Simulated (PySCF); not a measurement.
Run report: C10H8N2O5W, excited-state calculation

The run: excited-state calculation of C10H8N2O5W (W(IMe)(CO)5). Method and program: TDDFT CAM-B3LYP/def2-SVPD, vertical, gas phase, core orbitals frozen in the response (PySCF 2.14.0).

The geometry comes from this level: PBE0-D3(BJ)/def2-SVP. It belongs to a series of runs on one base structure; here: one ligand: CO to IMe.

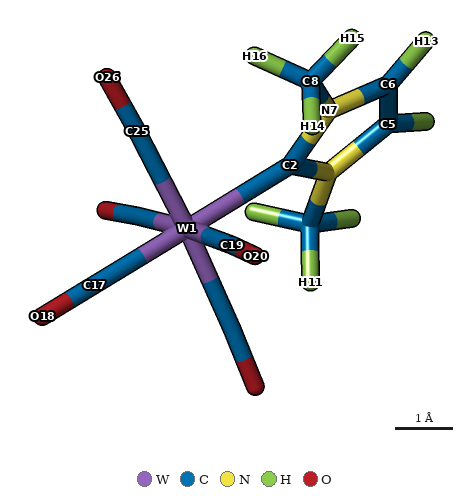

**Figure 1.** The structure (stick view, seen at an oblique angle; atoms are numbered from 1 in the order of the input). Sticks mark near contacts.

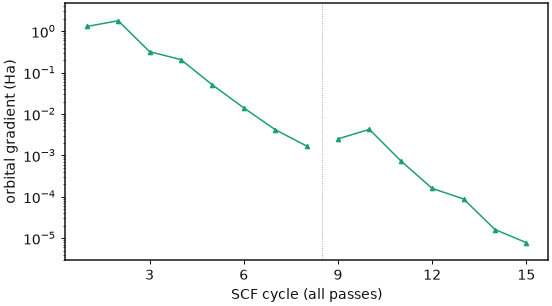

**Figure 2.** Convergence of the self-consistent field: orbital gradient against the SCF cycle. The dotted line marks the change from a coarse to the final integration grid. The first 8 cycles use a coarse grid, the final grid takes over at cycle 9, and the field converges after 15 cycles in all.

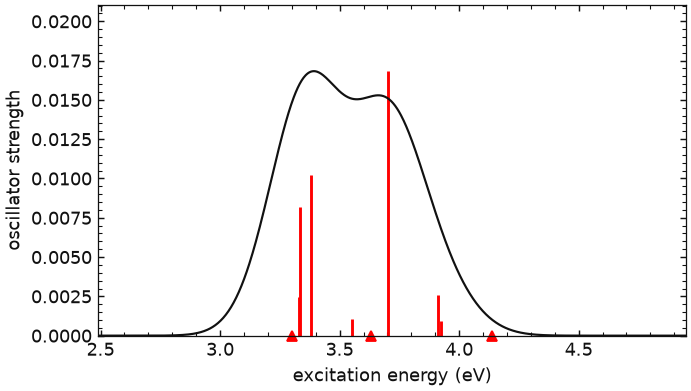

**Figure 3.** Computed excitations as sticks (degenerate states added up, dark ones marked on the axis), with a Gaussian envelope of 0.35 eV full width at half maximum, scaled to the tallest. Of the 10 states the lowest lies at 3.30 eV (f = 0.000); the strongest line is at 3.70 eV, or 335 nm (f = 0.017).

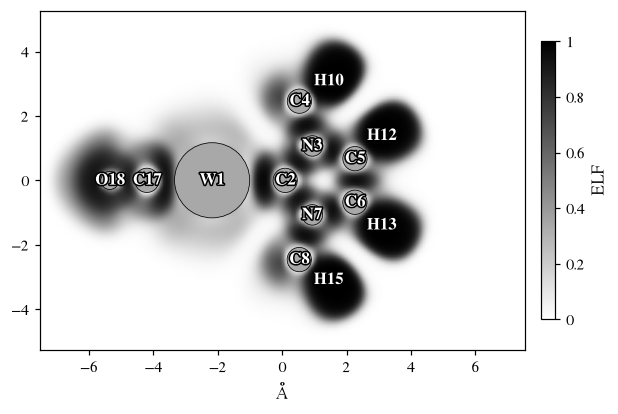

**Figure 4.** Electron localisation function on the plane of atoms C5, C6 and N7. Grey discs, where drawn, cover atomic cores. C–O (1.15 Å): the ELF peaks at about 0.90 between the atoms (a double or triple bond). C–C (1.36 Å): the ELF peaks at about 0.95 between the atoms (a double or triple bond). C–N (1.36 Å): the ELF peaks at about 0.90 between the atoms, which marks a shared electron pair. C–W (2.03 Å): the ELF peaks at about 0.90 in the valence shell of C, 0.6 Å from its nucleus, and is about 0.15 at the midpoint.

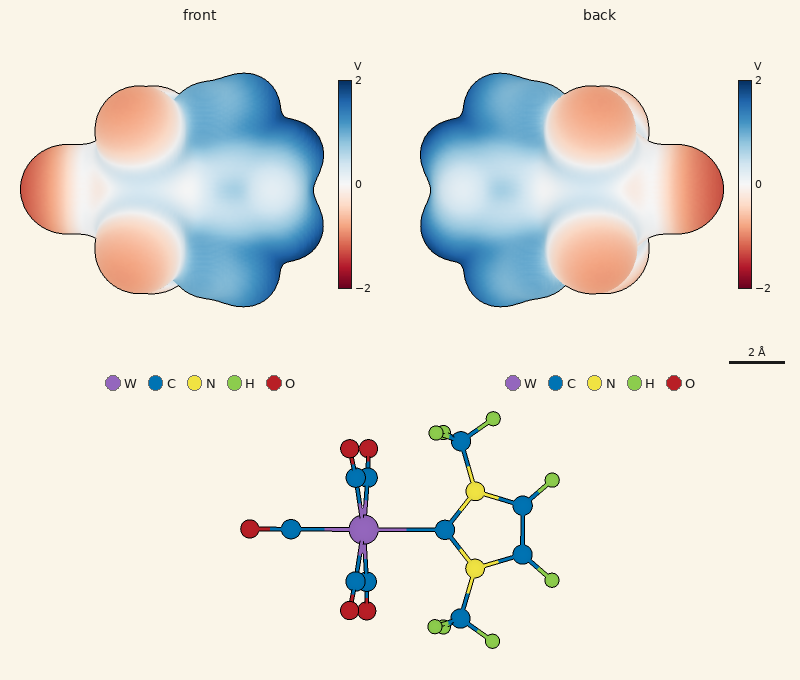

**Figure 5.** The molecular electrostatic potential painted on the density surface at 0.002 e/bohr³, seen face on and from behind; red is negative and blue positive. The bare structure is drawn below in the same view. A positive charge is drawn to the negative regions and a negative charge to the positive ones. Its dipole moment is 8.21 D.

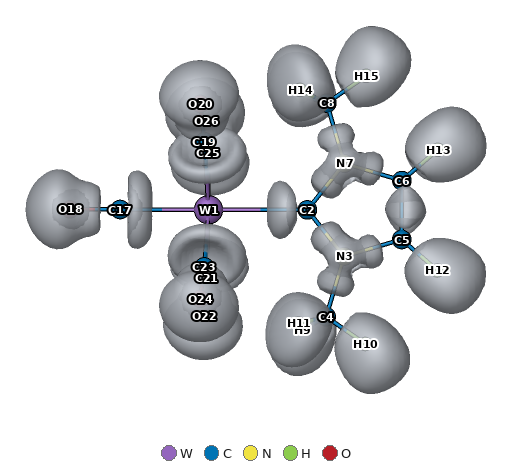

**Figure 6.** Isosurface of the electron localisation function at 0.75 (grey), seen face on. Core shells and regions of very low density are left out. Along the contacts the grid gives the following. C–O (1.15 Å): the ELF peaks at about 0.90 between the atoms; a multiple bond by its length, whose ELF region spreads away from the axis. C–C (1.36 Å): the ELF peaks at about 0.95 between the atoms; a multiple bond by its length, whose ELF region spreads away from the axis.

The input and output of the run follow.

The input:
```
{"job": {"kind": "uv", "xc": "CAM-B3LYP", "basis": "def2-SVPD", "ip": false, "nstates": 10}, "charge": 0, "multiplicity": 1}
W     -0.052108    -0.048908    -1.651411
C      0.016146     0.022374     0.614726
N     -0.769641     0.746461     1.460230
C     -1.831640     1.641988     1.058120
C     -0.440478     0.523554     2.779620
C      0.583028    -0.364599     2.776979
N      0.846685    -0.655388     1.456076
C      1.885227    -1.575869     1.048762
H     -2.622071     1.097345     0.526586
H     -2.261337     2.101865     1.956441
H     -1.446042     2.434736     0.405593
H     -0.956793     1.010895     3.601611
H      1.142049    -0.807458     3.596199
H      2.623200    -1.073521     0.411368
H      2.391160    -1.952573     1.946122
H      1.460899    -2.425495     0.499490
C     -0.112799    -0.118956    -3.675215
O     -0.146088    -0.159099    -4.824757
C      1.993504     0.105456    -1.784711
O      3.132904     0.191491    -1.904863
C     -2.102549    -0.198569    -1.651606
O     -3.247684    -0.279673    -1.699126
C     -0.176960     1.999070    -1.775926
O     -0.249568     3.140528    -1.885219
C      0.067190    -2.101542    -1.640453
O      0.132345    -3.248173    -1.674678
```

The first line tells a small driver script what to run in PySCF; the rest is the geometry in Å.

Launch command:
```bash
OMP_NUM_THREADS=2 python <driver script> task.json out
```

The program's output:
```
coarse grid: 116656 points
cycle   1  E = -937.2588706080  dE = -9.772e+00  |g| = 1.301e+00  |ddm| = 2.183e+01
cycle   2  E = -936.8827829863  dE =  3.761e-01  |g| = 1.793e+00  |ddm| = 7.241e+00
cycle   3  E = -937.6431291638  dE = -7.603e-01  |g| = 3.212e-01  |ddm| = 4.784e+00
cycle   4  E = -937.6568095288  dE = -1.368e-02  |g| = 2.057e-01  |ddm| = 6.766e-01
cycle   5  E = -937.6648517934  dE = -8.042e-03  |g| = 5.066e-02  |ddm| = 3.128e-01
cycle   6  E = -937.6654039313  dE = -5.521e-04  |g| = 1.405e-02  |ddm| = 1.163e-01
cycle   7  E = -937.6654546791  dE = -5.075e-05  |g| = 4.195e-03  |ddm| = 4.232e-02
cycle   8  E = -937.6654603002  dE = -5.621e-06  |g| = 1.687e-03  |ddm| = 1.751e-02
final grid: 248672 points
cycle   9  E = -937.6653774016  dE = -5.835e-08  |g| = 2.507e-03  |ddm| = 2.682e-02
cycle  10  E = -937.6653750832  dE =  2.318e-06  |g| = 4.258e-03  |ddm| = 1.189e-02
cycle  11  E = -937.6653786617  dE = -3.578e-06  |g| = 7.393e-04  |ddm| = 6.744e-03
cycle  12  E = -937.6653787790  dE = -1.174e-07  |g| = 1.594e-04  |ddm| = 1.148e-03
cycle  13  E = -937.6653787870  dE = -7.939e-09  |g| = 8.868e-05  |ddm| = 4.184e-04
cycle  14  E = -937.6653787908  dE = -3.857e-09  |g| = 1.620e-05  |ddm| = 4.754e-04
cycle  15  E = -937.6653787909  dE = -9.413e-11  |g| = 7.781e-06  |ddm| = 6.287e-05
converged SCF energy = -937.6653787909

Static polarisability (au): isotropic 203.392, principal 179.639 213.665 216.874

Singlet excitations
state   eV       nm        f      main configurations
  1   3.3025    375.4   0.00000   H-1->L+1 0.61, H->L+2 0.37
  2   3.3297    372.4   0.00248   H->L+1 0.49, H-1->L+2 0.28, H-2->L 0.20
  3   3.3352    371.7   0.00816   H->L 0.77, H-2->L+1 0.20
  4   3.3810    366.7   0.01023   H-1->L 0.79, H-2->L+2 0.20
  5   3.5500    349.3   0.00107   H-2->L 0.78, H->L+1 0.17
  6   3.6297    341.6   0.00002   H->L+2 0.60, H-1->L+1 0.38
  7   3.7031    334.8   0.01683   H-1->L+2 0.68, H->L+1 0.27
  8   3.9103    317.1   0.00258   H-1->L+3 0.64, H-2->L+1 0.27
  9   3.9237    316.0   0.00092   H->L+3 0.68, H-2->L+2 0.25
 10   4.1373    299.7   0.00000   H-2->L+3 0.98

Triplet excitations (Tamm-Dancoff, eV): 2.9091 2.9302 3.1634 3.2115
```

Results in brief:

| quantity | value |
| --- | --- |
| outcome | converged |
| total energy | −937.665379 hartree |
| HOMO | −6.91 eV |
| LUMO | −0.38 eV |
| dipole moment | 8.21 D |
| mean polarisability | 203.39 a.u. |
| lowest singlet excitation | 3.30 eV |
| hardware | 2 CPU threads, shared host |
| wall time | 3.8 min (CPU time 8.2 min) |
| peak memory | 4.6 GiB |

Spin–orbit coupling is left out, which matters for the heavy atoms.

Hardware: 2 threads of Intel Xeon 6975P-C. The machine was shared with other jobs.
